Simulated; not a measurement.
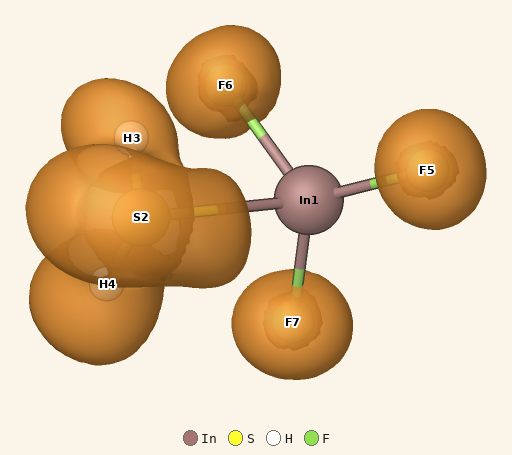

F3H2InS (In(H2S)F3). Isosurface of the electron localisation function at 0.75 (orange), seen at a tilt. Core shells and regions of very low density are left out.

Geometry: PBE-D4/def2-SVP; core potentials replace the inner electrons of In.

Method: RKS PBE0-D4/def2-TZVP.

```xyz
7

In    0.3231   -0.2320   -0.9789
S     0.2442    0.0409    1.7397
H    -0.2639    1.1809    1.1306
H    -0.9709   -0.5815    1.7018
F     2.1584   -0.4148   -1.6542
F    -0.4244    1.6232   -0.7612
F    -1.0665   -1.6168   -1.1776
```

Describe the localisation domains.

At this value the surface marks out three regions wrapped around F (the valence shell of each) and one joined region spread over several atoms (H, S), in which their bonds and any lone pairs are merged.

Values along some short contacts:
In–F (1.96 Å): the ELF is about 0.15 at the midpoint. In–S (2.73 Å): the ELF peaks at about 0.90 in the valence shell of S, 0.9 Å from its nucleus, and drops to about 0.15 between the two atoms.

The PBE0-D4/def2-TZVP single point behind this (7 atoms in its input) took 1.9 s of wall time on 4 threads of Arm Neoverse V2. The command was `dft run in.yaml --threads 4 --pin off --events-out ev --progress --plain --max-ram 3916MiB`. The host was shared, so the time is rough. The program was a development build.
